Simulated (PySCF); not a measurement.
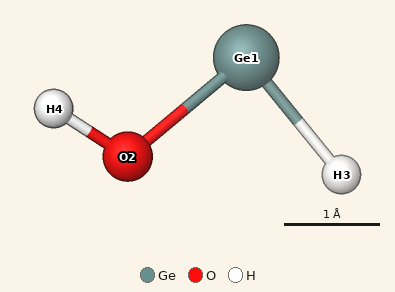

The structure (ball-and-stick view, seen at a tilt; atoms are numbered from 1 in the order of the input). Sticks mark near contacts.

## GeH2O: frequency calculation

The run: frequency calculation of GeH2O. Method and program: RKS PBE0-D4/def2-TZVP, density fitting (PySCF 2.14.0).

The geometry comes from this level: PBE0-D4/def2-TZVP.

## Input
```python
import json, numpy as np
from pyscf import gto, scf, dft, mp, cc
EV, BOHR = 27.211386245988, 0.529177210903
mol = gto.M(atom="""
Ge -0.298088 0.071472 1.039915
O 0.366227 -1.429416 0.323873
H -1.631156 -0.021932 0.161209
H 1.229396 -1.642003 0.689684
""", basis="def2-tzvp", charge=0, spin=0, max_memory=7225, verbose=0)
def mean_field(mol, dm=None):
    mf = dft.RKS(mol, xc="pbe0").density_fit()
    mf.conv_tol = 1e-9; mf.grids.level = 4
    mf.kernel(dm0=dm)
    if not mf.converged: mf = mf.newton().run(mf.mo_coeff, mf.mo_occ)
    assert mf.converged
    return mf
def d4(mol):
    from pyscf.dispersion.dftd4 import DFTD4Dispersion
    real = gto.M(atom=[(mol.atom_pure_symbol(i), mol.atom_coord(i)) for i in range(4)], unit='B', charge=mol.charge, spin=None, basis='def2-svp', verbose=0)
    r = DFTD4Dispersion(real, xc="pbe0", atm=True).get_dispersion(grad=True); return r["energy"], r["gradient"]
def energy_and_gradient(mol, dm=None):
    mf = mean_field(mol, dm); e, g = d4(mol)
    return mf, (mf.e_tot + e) * EV, (mf.nuc_grad_method().kernel()[:4] + g) * EV / BOHR
out = {}
from pyscf.hessian import thermo
mf = mean_field(mol); n = mol.natm; h = mf.Hessian().kernel(); x0 = mol.atom_coords()
for i in range(n):
    for a in range(3):
        g = []
        for s in (1, -1):
            x = x0.copy(); x[i, a] += s * 0.005; g.append(d4(mol.set_geom_(x, unit='B', inplace=False))[1])
        h[i, :, a, :] += (g[0] - g[1]) / 0.01
for i in range(n): h[i, i] -= h[i].sum(0)  # translational sum rule: the analytic Hessian lacks the grid's response
w = thermo.harmonic_analysis(mol, h, imaginary_freq=False)['freq_wavenumber']; r = w[w > 0] * 1.239842e-4; T = [298.15, 498.15, 698.15, 898.15]
print("Vibrations: " + " ".join(f"{a:.2f}" for a in w) + f" cm⁻¹, zero-point energy {r.sum() / 2:.6f} eV")
A = [r.sum() / 2 + 8.617333e-5 * t * np.log(1 - np.exp(-r / 8.617333e-5 / t)).sum() for t in T]
out.update(energy=(mf.e_tot + d4(mol)[0]) * EV, converged=True, hessian=(h.transpose(0, 2, 1, 3).reshape(3 * n, -1) * EV / BOHR**2).round(5).tolist(), temperatures=T, free_energy=A)
out['s2'] = mf.spin_square()[0]; out['nelec'] = mol.nelec
print(f"Total energy {out['energy']:.6f} eV, <S^2> {out['s2']:.4f}")
json.dump(out, open("out.json", "w"), default=float)
```

Machine: 4 threads of Oxide Virtual Turin-like, 27 GiB of memory available, shared host.

Launched with:
```bash
OMP_NUM_THREADS=4 python run.py
```

## The program's output
```
Vibrations: 629.00 684.98 747.13 940.82 1903.50 3874.56 cm⁻¹, zero-point energy 0.544291 eV
Total energy -58589.164326 eV, <S^2> 0.0000
```

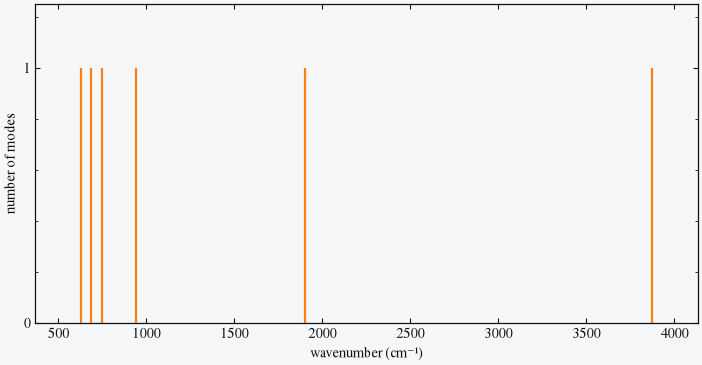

Harmonic vibrational wavenumbers from the force constants; neighbouring modes closer than 15 cm⁻¹ are counted in one stick. 6 modes from 629 to 3875 cm⁻¹, none imaginary.

## Results in brief

- outcome: converged
- total energy: −58589.1643 eV
- wall time: 28 s (CPU time 89 s)
- peak memory: 1.3 GiB
